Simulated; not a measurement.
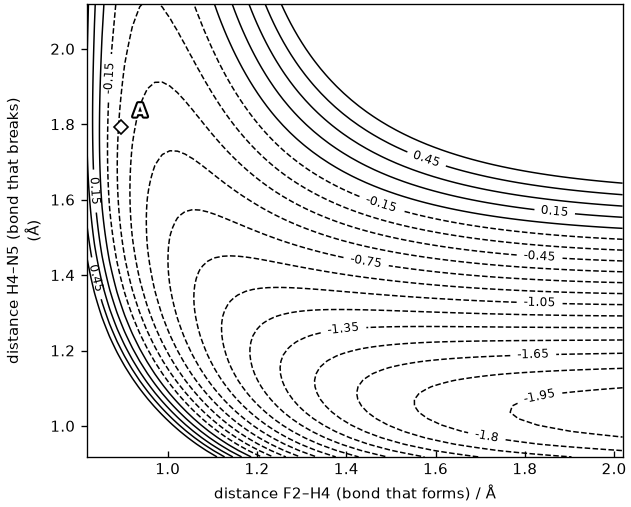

The reacting system ClFH3MgN. Coordinates scanned: (1) distance F2–H4 (bond that forms); (2) distance H4–N5 (bond that breaks). Relaxed at each point: all other coordinates. Grid: 10 × 10 points. Points are written as (first, second). All energies are given in eV relative to a guessed transition structure relaxed with its forming and breaking bonds held. The reference is spin-restricted, so regions where a bond is pulled apart into radicals lie too high. Level of theory: RKS CAM-B3LYP-D4/def2-SVP.

Drawn: contour lines labelled in eV (none above 0.6), the point A. Between grid points the surface is interpolated.

Which way does the force act at A, and how strong is it?

A, at (0.896 Å, 1.794 Å), is not a stationary point. The computed force is 4.9 eV for each Å towards larger values of the first coordinate and 0.28 eV for each Å towards smaller values of the second coordinate.

The run behind this (7 atoms in its input) took 22 min of wall time on one thread of Arm Neoverse V1. Launch command: `dft run input.yaml --threads 1 --pin off --max-ram 2560MiB --backend cpu --events-out ev --progress --plain --runs-dir out`. The host was shared, and the program was a development build.
